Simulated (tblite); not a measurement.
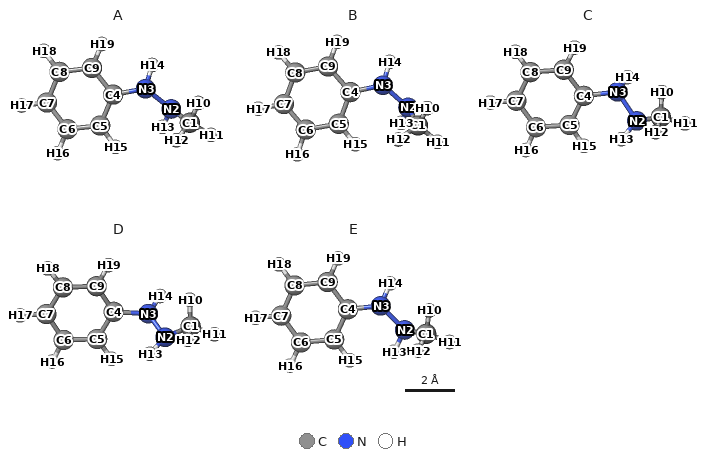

5 geometries from one relaxation of C$_{7}$H$_{10}$N$_{2}$, in shuffled order. Style: ball-and-stick. Shown at a tilt.

Theory: tblite 0.8.0, GFN2-xTB geometry optimisation, gas phase. 

Q: Put them in the order of the run, from the start to the converged end.

A: D, C, E, A, B. They are steps 0, 36, 47, 70, 127, at +1.068 eV, +0.394 eV, +0.194 eV, +0.057 eV relative to the last. The energy falls by 1.068 eV in 127 geometry steps. The atom that moves furthest after the best rigid fit is H13 (1.97 Å). Largest moves by element: H 1.97 Å, N 0.88 Å, C 0.72 Å. Some distances before and after: N3–C4 1.428 → 1.378 Å, N3–H14 1.047 → 1.011 Å, C1–H12 1.130 → 1.096 Å, N2–N3 1.372 → 1.404 Å. Bond angles that change, for instance: N2–N3–H14 121.8° → 112.6°, N3–C4–C5 115.5° → 122.5°, N2–C1–H12 107.7° → 114.0°. Groups turn about C1–N2 by about 70°.
